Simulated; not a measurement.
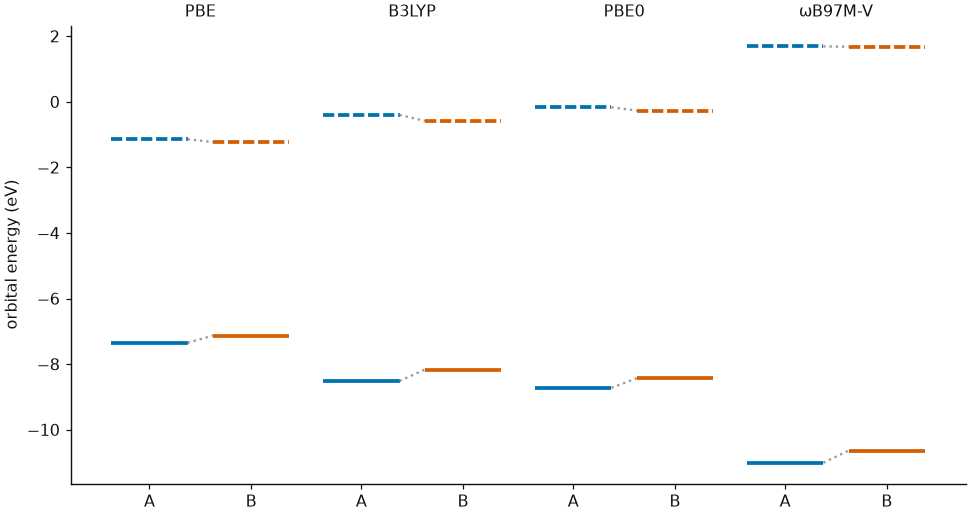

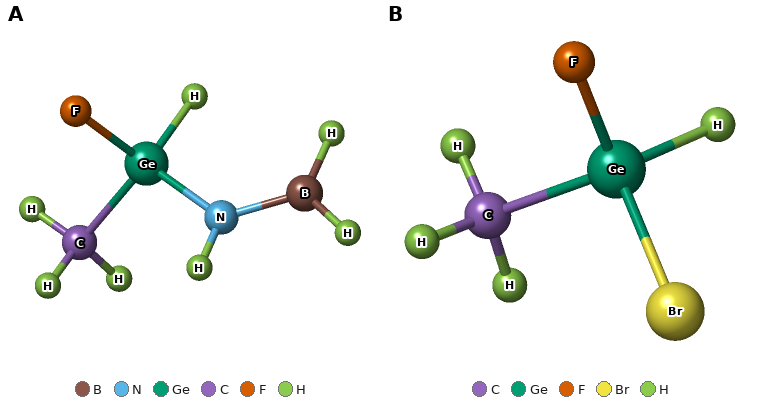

One change: A, CH₇BFGeN (SMILES B[NH][Ge@@H]([CH3])[F]), becomes B, CH₄BrFGe (SMILES [CH3][Ge@@H]([F])[Br]). BNH₃ (bound through N) on Ge is replaced by Br. HOMO (solid) and LUMO (dashed) computed in def2-TZVPP at PBE0-D4/def2-TZVP geometries, both minima by their frequencies, gas phase. Empty levels above zero depend strongly on the basis.

Question: What does the change do to HOMO and LUMO?

Answer: PBE: the HOMO rises by 0.22 eV, the LUMO falls by 0.08 eV, and the separation goes from 6.20 to 5.90 eV. B3LYP: the HOMO rises by 0.35 eV, the LUMO falls by 0.18 eV, and the separation goes from 8.11 to 7.58 eV. PBE0: the HOMO rises by 0.30 eV, the LUMO falls by 0.10 eV, and the separation goes from 8.56 to 8.16 eV. ωB97M-V: the HOMO rises by 0.37 eV, the LUMO hardly moves, and the separation goes from 12.70 to 12.31 eV.

Question: Do the functionals agree on the effect?

Answer: They agree on the direction for both levels; the HOMO shift lies between 0.22 and 0.37 eV and the LUMO shift between −0.18 and −0.01 eV, while the separations themselves differ by up to 6.5 eV between functionals.

Known limits of this run: one conformer of each flexible molecule.
